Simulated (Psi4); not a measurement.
## Field calculation of TiH4

- system: TiH4, SMILES [H][Ti]([H])([H])[H]
- method: SCS-OMP2/6-31G**, RHF, in an applied electric field (Psi4 1.11)

The geometry comes from this level: GFN2-xTB.

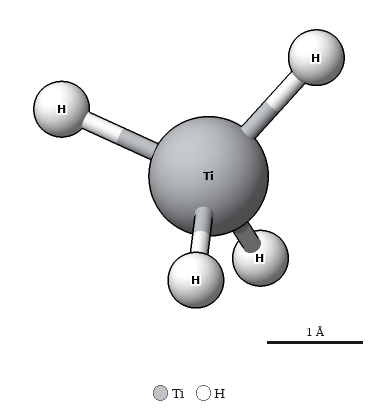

**Figure 1.** The structure (ball-and-stick view, seen at a tilt). Sticks mark near contacts. Bond lengths as drawn: H–Ti 1.73 Å.

Input file (run.py)
```python
import psi4

psi4.set_memory(1600000000)
psi4.set_num_threads(1)
psi4.core.set_output_file('psi4.out', False)

molecule = psi4.geometry("""
0 1
Ti
H 1 1.731234
H 1 1.731228 2 109.42929
H 1 1.731227 3 109.50807 2 119.9566
H 1 1.731183 4 109.44722 2 120.02549
units angstrom
symmetry c1
no_reorient
no_com
""")

options = {'basis': '6-31G**', 'reference': 'rhf', 'scf_type': 'disk_df', 'mp2_type': 'conv', 'perturb_h': True, 'perturb_with': 'dipole', 'perturb_dipole': [0.0, 0.001, 0.0], 'docc': [12]}
psi4.set_options(options)

energy_value, wavefunction = psi4.energy("scs-omp2", return_wfn=True)
print('E =', round(energy_value, 9))
```

Run as:
```bash
python run.py
```

The program's output
```
=> Loading Basis Set <=

    Name: 6-31G**
    Role: ORBITAL
    Keyword: BASIS
```

Standard output
```
Traceback (most recent call last):
  [frames left out]
RuntimeError:
Fatal Error: Got 12 alpha electrons, expected 13.
DOCC and SOCC must specify the occupation of all electrons or none.
```

What the run reported

| quantity | value |
| --- | --- |
| outcome | refused by the program |
| hardware | 1 thread of AMD EPYC (Zen 3), 24 GiB of memory available, shared host |

Diagnosis

Some settings of this run were drawn to be unusual or wrong (docc set to [12]). The program refused the input: “Fatal Error: Got 12 alpha electrons, expected 13.”

Run time: the Psi4 run behind this (5 atoms in its input) lasted 1.4 s of wall time on one thread of AMD EPYC 7B13 (Zen 3). The machine was shared with other jobs.
